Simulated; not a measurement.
# HWI (element-swapped structure, charge +1): how the settings move a single-point run, part 2 of 2

Aim: see which settings change the result for HWI (element-swapped structure, charge +1), by how much, and at what cost.

Reference level DFT r2SCAN, plane waves, PAW, scalar-relativistic, no spin polarisation. The steps go on from the part before.

### Step 4. Variant: mp_grid.grid [3, 3, 2], accuracy low

input.yaml

```yaml
crystal:
  lattice:
    - [4.317886, 0.0, 0.0]
    - [0.0, 4.317886, 0.0]
    - [0.0, 0.0, 7.04086]
  atoms:
    - { symbol: I, position: [0.25, 0.25, 0.6556] }
    - { symbol: I, position: [0.75, 0.75, 0.3444] }
    - { symbol: W, position: [0.25, 0.25, 0.196] }
    - { symbol: W, position: [0.75, 0.75, 0.804] }
    - { symbol: H, position: [0.75, 0.25, 0.0] }
    - { symbol: H, position: [0.25, 0.75, 0.0] }
  symmetry: { tolerance: 0.0003 }
kpoints:
  mp_grid: { grid: [3, 3, 2], shift: [0, 0, 0] }
magnetization:
  spin_polarized: false
scf:
  occupations: { method: fermi_dirac }
hamiltonian:
  pseudopotentials: { kind: paw }
  xc: r2scan
total_charge: 1
basis:
  ecutwfc: 500
output:
  forces: true
  stress: true
  eigenvalues: true
accuracy: low
```

Run with:

```console
$ dft run input.yaml --threads 1 --pin off --max-ram 2560MiB --backend cpu --events-out ev --progress --plain --runs-dir out
```

The program printed:

```text
settings of this run that can trade accuracy for cost: accuracy: low. Do not mix this run's numbers with those of runs without the same settings; the input reference describes each key
Warning: RAYON_NUM_THREADS=1 ignored (pool sized by the plan → 1); use --threads N
Engine: dft, aarch64-unknown-linux-gnu
Pseudopotentials: kind: paw
Pseudopotential: I, paw, valence charge 17, recommended cutoff 500 eV (meta_gga), I.paw
Pseudopotential: W, paw, valence charge 14, recommended cutoff 500 eV (meta_gga), W.paw
Pseudopotential: H, paw, valence charge 1, recommended cutoff 500 eV (meta_gga), H.paw
Functional definition: r2SCAN
  parameter k0 = 0.174
  parameter k1 = 0.065
  parameter a1 = 4.9479
  exchange = r2scan_x(k0 = k0, k1 = k1, a1 = a1)
  correlation = r2scan_c
Crystal: 6 atoms, lattice volume = 131.271 Å³
Basis set: ecut = 500 eV, 3289 PW (Γ), exchange–correlation on 96×96×162 points (27 copies of the dense FFT grid, shifted against one another)
Bands: 38, of which v1, the nominal top of the filled ones, is band 32 counted from 1 (31 counted from 0)
Symmetry: 16 space group operations
Space group: P4/nmm (ITA 129), of the structure as read, at distance tolerance 1.5e-3 Å
k-points: 6 of 18
Non-local potential: I, projectors of the file, l = 0: 2, l = 1: 2, l = 2: 2, l = 3: 2
Non-local potential: W, projectors of the file, l = 0: 3, l = 1: 2, l = 2: 2, l = 3: 1
Non-local potential: H, projectors of the file, l = 0: 2, l = 1: 1
PAW form: soft (Blöchl's): semilocal exchange-correlation on the pseudo side does not see the compensation charge
PAW frozen core: I, regenerated for the run's functional (the file was generated under x = pbe(κ = 0.804, μ = 0.2195149727645171), c = pbe(β = 0.06672455060314922))
PAW frozen core: W, regenerated for the run's functional (the file was generated under x = pbe(κ = 0.804, μ = 0.2195149727645171), c = pbe(β = 0.06672455060314922))
PAW one-centre angular grid: I, 590 points (default); XC on 160 Gauss nodes
PAW one-centre angular grid: W, 590 points (default); XC on 160 Gauss nodes
PAW one-centre angular grid: H, 302 points (default); XC on 160 Gauss nodes
Initial density: superposition of atomic densities (neutral atoms scaled as one to the charged cell's electrons: chi_scale 0, normalization atom), corrected by the library's trained network
Initial wavefunctions: pseudopotential atomic-orbital guess
Functional: x = r2scan, c = r2scan; τ floored in thin density (d = 2e-4 eV/Å³)
SCF iter   1: F=—  HF=-35880.894843 eV  |F-HF|=—  |Δ(HF+E_count)|=         —  Δρ=3.48e-2  dr2=2.86e0  dr2_τ=4.95e-2  ethr=1.77e-3  ⟨swp⟩=6.3  Hψ=971  notcnv=0
preconditioner: auto → Kerker (q_TF=auto, 2.414 Å⁻¹)  [metal: Δε(μ)=0.071 eV  Ē_g=5.504 eV  σ=0.100 eV  W_gap=0.17  n_scr=36 (ndim 8)  ℏωp=16.8 eV  f_vac=0.000  D(μ)=9.96/eV (n_scr^D=108)]
SCF iter   2: F=—  HF=-35880.244190 eV  |F-HF|=—  |Δ(HF+E_count)|=   6.51e-1  Δρ=1.82e-2  dr2=1.02e0  dr2_τ=7.74e-3  ethr=1.77e-3  ⟨swp⟩=2.3  Hψ=425  notcnv=0
SCF iter   3: F=—  HF=-35880.013696 eV  |F-HF|=—  |Δ(HF+E_count)|=   2.30e-1  Δρ=3.52e-3  dr2=6.10e-2  dr2_τ=2.98e-3  ethr=1.61e-3  ⟨swp⟩=2.5  Hψ=351  notcnv=0
SCF iter   4: F=—  HF=-35880.016380 eV  |F-HF|=—  |Δ(HF+E_count)|=   2.68e-3  Δρ=1.72e-3  dr2=9.82e-3  dr2_τ=1.40e-4  ethr=9.69e-5  ⟨swp⟩=2.2  Hψ=375  notcnv=0
SCF iter   5: F=—  HF=-35880.017123 eV  |F-HF|=—  |Δ(HF+E_count)|=   7.44e-4  Δρ=4.78e-4  dr2=9.49e-4  dr2_τ=1.34e-5  ethr=1.56e-5  ⟨swp⟩=2.0  Hψ=304  notcnv=0
SCF iter   6: F=—  HF=-35880.017256 eV  |F-HF|=—  |Δ(HF+E_count)|=   1.33e-4  Δρ=2.02e-4  dr2=7.84e-5  dr2_τ=6.32e-6  ethr=1.51e-6  ⟨swp⟩=2.0  Hψ=333  notcnv=0
SCF iter   7: F=—  HF=-35880.017260 eV  |F-HF|=—  |Δ(HF+E_count)|=   3.68e-6  Δρ=8.51e-5  dr2=1.48e-5  dr2_τ=1.63e-6  ethr=1.24e-7  ⟨swp⟩=2.5  Hψ=423  notcnv=0
SCF iter   8: F=—  HF=-35880.017262 eV  |F-HF|=—  |Δ(HF+E_count)|=   1.71e-6  Δρ=3.37e-5  dr2=1.70e-6  dr2_τ=2.81e-7  ethr=2.35e-8  ⟨swp⟩=2.0  Hψ=306  notcnv=0
SCF iter   9: F=—  HF=-35880.017262 eV  |F-HF|=—  |Δ(HF+E_count)|=   5.78e-7  Δρ=1.25e-5  dr2=1.62e-7  dr2_τ=1.36e-8  ethr=2.70e-9  ⟨swp⟩=2.0  Hψ=327  notcnv=0
SCF iter  10: F=-35880.017262 eV  HF=-35880.017262 eV  |F-HF|=5.73e-9  |Δ(HF+E_count)|=   6.68e-8  Δρ=5.34e-6  dr2=2.73e-8  dr2_τ=2.68e-9  ethr=1.59e-10  ⟨swp⟩=6.8  Hψ=942  notcnv=0
SCF 1 converged in 10 iterations: F = -35880.017262 eV  dr2 = 2.73e-8
SCF converged after 10 iterations
Free energy (F): -35880.017262 eV
Harris-Foulkes:  -35880.017262 eV  (|F-HF|=5.73e-9)
Internal energy: -35879.696325 eV  (E = F + TS)
E sigma→0 (E₀):  -35879.856794 eV
Entropy (-TS):   -0.320938 eV (-53.490 meV/atom)
Fermi energy:    9.730533 eV
--- Per-component energies (eV) ---
  E_band       = -1251.448095
  E_kinetic    = 1263.270798
  E_local      = -5697.609743  (includes V_loc(G=0)·N_el)
  E_nonlocal   = -173.220011
  E_hartree    = 2608.411948
  E_xc         = -729.537192
  E_vxc        = -783.514669  (∫ρ·V_xc dr)
  E_paw        = -26862.412645  (= ΣΔE_a)
  E_vpaw       = -1119.259903  (= ΣTr[D̂ρ^β])
  E_aug_tail   = -0.000778  (compensation charges beyond the density's cutoff)
  E_vtau       = 42.061920  (kinetic-family band-sum trace: ∫τ·v_τ [+ j·A + Jᵃ·Aᵃ] dr)
  E_ewald      = -6287.568910
  E_core_change = -1.029792  (= ΣΔE_core)
  E_smearing   = -0.320938  (= −TS)
  E_closure    = 0.000000  (closes the sum)
  E_deformation_potential = 14.834951  (in the stress; not in F)
  Σ components = -35880.017262   (vs F -35880.017262, Δ=0.00e0)
--- Forces (eV/Å), atoms counted from 1 ---
  atom   1  I      0.00000000     0.00000000     0.06827904
  atom   2  I      0.00000000     0.00000000    -0.06827904
  atom   3  W      0.00000000     0.00000000    -0.93744783
  atom   4  W      0.00000000     0.00000000     0.93744783
  atom   5  H      0.00000000     0.00000000     0.00000000
  atom   6  H      0.00000000     0.00000000    -0.00000000
  max |Σ_I F_I| component: 8.47e-22 eV/Å
--- Stress (GPa, compression-positive) ---
      -20.544488       0.000000       0.000000
        0.000000     -20.544488       0.000000
        0.000000       0.000000     -16.531458
  P = ⅓ Tr σ = -19.2068 GPa (-192.068 kbar)
--- Band table (eV; the first three rows and the last of 6) ---
  k-point 0: bands = ["-67.0620", "-67.0618", "-37.6273", "-37.6269", "-37.6269", "-37.6261", "-37.6247", "-37.6247", "-37.6174", "-37.6168", "-37.6158", "-37.6153", "-30.5793", "-30.5793", "-30.5758", "-30.5757", "-30.5757", "-30.5682", "-5.1094", "-4.0979", "3.2677", "5.6116", "5.6116", "5.8094", "6.2109", "6.4196", "7.0395", "7.0395", "8.6663", "9.2922", "9.3291", "9.3291", "9.4050", "9.7459", "10.1957", "10.1957", "10.2318", "11.2203"]
  k-point 1: bands = ["-67.0620", "-67.0618", "-37.6273", "-37.6269", "-37.6269", "-37.6261", "-37.6247", "-37.6247", "-37.6174", "-37.6168", "-37.6158", "-37.6153", "-30.5792", "-30.5792", "-30.5758", "-30.5758", "-30.5751", "-30.5688", "-5.0520", "-4.1565", "3.3322", "4.6792", "5.5729", "5.5729", "6.2467", "7.0836", "7.0836", "7.8533", "8.5171", "9.1876", "9.1876", "9.4556", "9.6887", "10.0021", "10.0348", "10.5203", "10.5203", "11.3579"]
  k-point 2: bands = ["-67.0619", "-67.0618", "-37.6269", "-37.6265", "-37.6264", "-37.6263", "-37.6254", "-37.6253", "-37.6169", "-37.6163", "-37.6158", "-37.6158", "-30.5826", "-30.5811", "-30.5780", "-30.5761", "-30.5727", "-30.5693", "-4.7195", "-4.1756", "3.8576", "3.8630", "4.6434", "5.6222", "5.7545", "6.3188", "7.3545", "7.5272", "8.9709", "8.9825", "9.4059", "9.5833", "9.6009", "10.0153", "10.3675", "10.7463", "10.9604", "11.5285"]
  k-point 5: bands = ["-67.0618", "-67.0618", "-37.6271", "-37.6267", "-37.6267", "-37.6263", "-37.6252", "-37.6246", "-37.6168", "-37.6162", "-37.6159", "-37.6157", "-30.5830", "-30.5826", "-30.5797", "-30.5783", "-30.5717", "-30.5700", "-4.4473", "-4.1889", "3.7647", "4.0913", "4.3644", "5.2487", "5.6377", "6.1513", "6.6147", "6.7876", "9.5524", "9.6851", "9.9014", "9.9248", "10.1824", "10.4332", "10.5237", "10.6327", "11.1031", "11.2447"]
settings of this run that can trade accuracy for cost: accuracy: low. Do not mix this run's numbers with those of runs without the same settings; the input reference describes each key
```

Wall time 6.6 s (1 thread of Arm Neoverse V1, shared host); peak memory 0.47 GiB.

Changing the k-point mesh and accuracy level moves the energy by -26.4 meV/atom, and the pressure goes from -18.5 to -19.2 GPa. Cost: 6.6 s against 13 s. These settings are too coarse to quote as the system's properties.

### Step 5. Changed: occupations.width 0.01

input.yaml

```yaml
crystal:
  lattice:
    - [4.317886, 0.0, 0.0]
    - [0.0, 4.317886, 0.0]
    - [0.0, 0.0, 7.04086]
  atoms:
    - { symbol: I, position: [0.25, 0.25, 0.6556] }
    - { symbol: I, position: [0.75, 0.75, 0.3444] }
    - { symbol: W, position: [0.25, 0.25, 0.196] }
    - { symbol: W, position: [0.75, 0.75, 0.804] }
    - { symbol: H, position: [0.75, 0.25, 0.0] }
    - { symbol: H, position: [0.25, 0.75, 0.0] }
  symmetry: { tolerance: 0.0003 }
kpoints:
  mp_grid: { grid: [4, 4, 3], shift: [0, 0, 0] }
magnetization:
  spin_polarized: false
scf:
  occupations: { method: fermi_dirac, width: 0.01 }
hamiltonian:
  pseudopotentials: { kind: paw }
  xc: r2scan
total_charge: 1
basis:
  ecutwfc: 500
output:
  forces: true
  stress: true
  eigenvalues: true
```

Run with:

```console
$ dft run input.yaml --threads 1 --pin off --max-ram 2560MiB --backend cpu --events-out ev --progress --plain --runs-dir out
```

The program printed:

```text
Warning: RAYON_NUM_THREADS=1 ignored (pool sized by the plan → 1); use --threads N
[... 11 set-up lines as earlier in the session ...]
Crystal: 6 atoms, lattice volume = 131.271 Å³
Basis set: ecut = 500 eV, 3289 PW (Γ), exchange–correlation on 128×128×216 points (64 copies of the dense FFT grid, shifted against one another)
Bands: 38, of which v1, the nominal top of the filled ones, is band 32 counted from 1 (31 counted from 0)
[... 2 set-up lines as earlier in the session ...]
k-points: 12 of 48
[... 12 set-up lines as earlier in the session ...]
SCF iter   1: F=—  HF=-35880.530650 eV  |F-HF|=—  |Δ(HF+E_count)|=         —  Δρ=3.54e-2  dr2=2.90e0  dr2_τ=5.57e-2  ethr=1.77e-3  ⟨swp⟩=7.7  Hψ=2088  notcnv=0
preconditioner: auto → Kerker (q_TF=auto, 2.414 Å⁻¹)  [metal: Δε(μ)=0.006 eV  Ē_g=5.482 eV  σ=0.010 eV  W_gap=0.15  n_scr=36 (ndim 8)  ℏωp=16.8 eV  f_vac=0.000  D(μ)=18.18/eV (n_scr^D=294)]
SCF iter   2: F=—  HF=-35879.865944 eV  |F-HF|=—  |Δ(HF+E_count)|=   6.65e-1  Δρ=1.86e-2  dr2=1.01e0  dr2_τ=9.47e-3  ethr=1.77e-3  ⟨swp⟩=2.3  Hψ=841  notcnv=0  defer=11
SCF iter   3: F=—  HF=-35879.638695 eV  |F-HF|=—  |Δ(HF+E_count)|=   2.27e-1  Δρ=4.37e-3  dr2=6.32e-2  dr2_τ=4.86e-3  ethr=1.61e-3  ⟨swp⟩=2.3  Hψ=682  notcnv=0  defer=11
SCF iter   4: F=—  HF=-35879.643118 eV  |F-HF|=—  |Δ(HF+E_count)|=   4.42e-3  Δρ=2.31e-3  dr2=1.01e-2  dr2_τ=2.82e-4  ethr=1.00e-4  ⟨swp⟩=2.9  Hψ=824  notcnv=0  defer=11
SCF iter   5: F=—  HF=-35879.645873 eV  |F-HF|=—  |Δ(HF+E_count)|=   2.76e-3  Δρ=1.55e-3  dr2=2.92e-3  dr2_τ=3.01e-4  ethr=1.60e-5  ⟨swp⟩=3.1  Hψ=681  notcnv=0  defer=11
SCF iter   6: F=—  HF=-35879.645874 eV  |F-HF|=—  |Δ(HF+E_count)|=   7.93e-7  Δρ=5.74e-4  dr2=4.80e-4  dr2_τ=2.19e-5  ethr=4.63e-6  ⟨swp⟩=2.8  Hψ=682  notcnv=0  defer=11
SCF iter   7: F=—  HF=-35879.646068 eV  |F-HF|=—  |Δ(HF+E_count)|=   1.95e-4  Δρ=1.76e-4  dr2=3.23e-5  dr2_τ=8.32e-7  ethr=7.63e-7  ⟨swp⟩=2.1  Hψ=653  notcnv=0  defer=11
SCF iter   8: F=—  HF=-35879.646094 eV  |F-HF|=—  |Δ(HF+E_count)|=   2.61e-5  Δρ=6.91e-5  dr2=3.28e-6  dr2_τ=1.92e-7  ethr=5.13e-8  ⟨swp⟩=2.0  Hψ=675  notcnv=0  defer=11
SCF iter   9: F=—  HF=-35879.646099 eV  |F-HF|=—  |Δ(HF+E_count)|=   4.35e-6  Δρ=3.02e-5  dr2=6.99e-7  dr2_τ=4.00e-8  ethr=5.21e-9  ⟨swp⟩=2.3  Hψ=678  notcnv=0  defer=11
SCF iter  10: F=—  HF=-35879.646099 eV  |F-HF|=—  |Δ(HF+E_count)|=   7.08e-7  Δρ=1.56e-5  dr2=2.42e-7  dr2_τ=2.61e-8  ethr=1.11e-9  ⟨swp⟩=2.1  Hψ=802  notcnv=0  defer=11
SCF iter  11: F=-35879.646100 eV  HF=-35879.646100 eV  |F-HF|=3.46e-9  |Δ(HF+E_count)|=   1.45e-7  Δρ=5.48e-6  dr2=3.34e-8  dr2_τ=1.97e-9  ethr=1.59e-10  ⟨swp⟩=9.8  Hψ=2015  notcnv=0
SCF 1 converged in 11 iterations: F = -35879.646100 eV  dr2 = 3.34e-8
SCF converged after 11 iterations
Free energy (F): -35879.646100 eV
Harris-Foulkes:  -35879.646100 eV  (|F-HF|=3.46e-9)
Internal energy: -35879.641645 eV  (E = F + TS)
E sigma→0 (E₀):  -35879.643872 eV
Entropy (-TS):   -0.004454 eV (-0.742 meV/atom)
Fermi energy:    9.767778 eV
--- Per-component energies (eV) ---
  E_band       = -1250.358447
  E_kinetic    = 1264.043369
  E_local      = -5699.403845  (includes V_loc(G=0)·N_el)
  E_nonlocal   = -172.905492
  E_hartree    = 2609.826532
  E_xc         = -729.684610
  E_vxc        = -783.667470  (∫ρ·V_xc dr)
  E_paw        = -26862.918123  (= ΣΔE_a)
  E_vpaw       = -1120.120214  (= ΣTr[D̂ρ^β])
  E_aug_tail   = -0.000774  (compensation charges beyond the density's cutoff)
  E_vtau       = 42.048640  (kinetic-family band-sum trace: ∫τ·v_τ [+ j·A + Jᵃ·Aᵃ] dr)
  E_ewald      = -6287.568910
  E_core_change = -1.029792  (= ΣΔE_core)
  E_smearing   = -0.004454  (= −TS)
  E_closure    = -0.000000  (closes the sum)
  E_deformation_potential = 14.834951  (in the stress; not in F)
  Σ components = -35879.646100   (vs F -35879.646100, Δ=0.00e0)
--- Forces (eV/Å), atoms counted from 1 ---
  atom   1  I      0.00000000     0.00000000     0.09539223
  atom   2  I      0.00000000     0.00000000    -0.09539223
  atom   3  W      0.00000000     0.00000000    -0.79352891
  atom   4  W      0.00000000     0.00000000     0.79352891
  atom   5  H      0.00000000     0.00000000     0.00000000
  atom   6  H      0.00000000     0.00000000    -0.00000000
  max |Σ_I F_I| component: 1.11e-16 eV/Å
--- Stress (GPa, compression-positive) ---
      -20.285123       0.000000       0.000000
        0.000000     -20.285123       0.000000
        0.000000       0.000000     -16.301371
  P = ⅓ Tr σ = -18.9572 GPa (-189.572 kbar)
--- Band table (eV; the first three rows and the last of 12) ---
  k-point 0: bands = ["-67.0252", "-67.0250", "-37.6142", "-37.6129", "-37.6125", "-37.6125", "-37.6102", "-37.6102", "-37.6008", "-37.5998", "-37.5987", "-37.5986", "-30.5759", "-30.5682", "-30.5283", "-30.5283", "-30.5246", "-30.5246", "-5.1082", "-4.0936", "3.2717", "5.6128", "5.6128", "5.8018", "6.2271", "6.4207", "7.0464", "7.0464", "8.6801", "9.3134", "9.3134", "9.3367", "9.4785", "9.8246", "10.1792", "10.1792", "10.2732", "11.2244"]
  k-point 1: bands = ["-67.0252", "-67.0250", "-37.6142", "-37.6129", "-37.6125", "-37.6125", "-37.6102", "-37.6102", "-37.6008", "-37.5998", "-37.5987", "-37.5986", "-30.5754", "-30.5687", "-30.5283", "-30.5283", "-30.5247", "-30.5247", "-5.0660", "-4.1367", "3.3103", "4.8813", "5.5832", "5.5832", "6.2540", "7.0808", "7.0808", "7.5286", "8.5662", "9.1982", "9.1982", "9.5151", "9.7827", "9.7958", "10.3998", "10.4291", "10.4291", "11.0696"]
  k-point 2: bands = ["-67.0252", "-67.0250", "-37.6139", "-37.6131", "-37.6122", "-37.6122", "-37.6106", "-37.6106", "-37.6005", "-37.5994", "-37.5989", "-37.5987", "-30.5747", "-30.5693", "-30.5301", "-30.5275", "-30.5275", "-30.5249", "-4.8740", "-4.1218", "3.6485", "4.1723", "5.0786", "5.6994", "5.9050", "6.5639", "7.1122", "7.4620", "8.8881", "8.9640", "9.2265", "9.5317", "9.6905", "9.8678", "10.4784", "10.5213", "10.6952", "11.7720"]
  k-point 11: bands = ["-67.0250", "-67.0250", "-37.6133", "-37.6133", "-37.6128", "-37.6128", "-37.6101", "-37.6101", "-37.5999", "-37.5999", "-37.5985", "-37.5985", "-30.5711", "-30.5711", "-30.5334", "-30.5334", "-30.5281", "-30.5281", "-4.2416", "-4.2416", "4.0687", "4.0687", "5.2080", "5.2080", "5.2126", "5.2126", "6.4552", "6.4552", "9.7591", "9.7591", "10.0064", "10.0064", "10.1353", "10.1353", "10.4809", "10.4809", "11.0365", "11.0365"]
```

Wall time 14 s (1 thread of Arm Neoverse V1, shared host); peak memory 0.63 GiB.

Changing the smearing moves the energy by +4.9 meV/atom (σ→0 values), and the pressure goes from -18.5 to -19.0 GPa and the largest force goes from 0.94 to 0.79 eV/Å. Cost: 11 SCF cycles against 10.

### Step 6. Side by side

The summary covers parts 1 to 2.

```csv
run,ending,energy change,pressure (GPa),gap (eV),force (eV/Å),cycles,time
reference,converged,0,-18.5,0.00,0.94,10,13 s
"1: occupations.width 0.3, dr2_threshold 1.0e-06",converged,-32.8 meV/atom (σ→0),-16.7,0.00,0.91,9,16 s
"2: mp_grid.grid [3, 3, 2], accuracy low",converged,-26.4 meV/atom,-19.2,0.00,0.94,10,6.6 s
3: occupations.width 0.01,converged,+4.9 meV/atom (σ→0),-19.0,0.00,0.79,11,14 s
```

Times don't compare one to one where runs were asked for different outputs or read a saved state (see the inputs); cycles may leave out searches for a lower state.

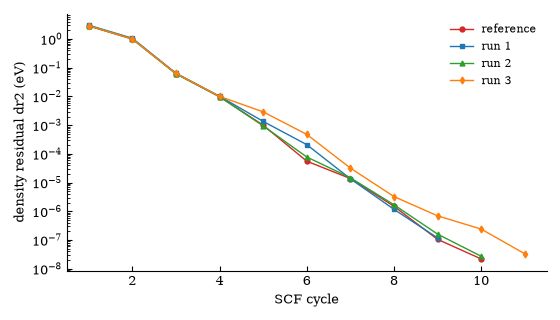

Residual by cycle in the longest SCF loop of each run; runs are numbered as in the table.

What this shows: The structure is not at rest: the sound run finds -18 GPa, so these are no properties of the relaxed crystal. The reference has no spin polarisation; with W present, a magnetic state may lie lower.

Caveats on the reference run: its mesh is coarse for a cell with so small a gap or none; the charged cell sits in a uniform background, which enters energy and pressure; the structure is made up and not relaxed.
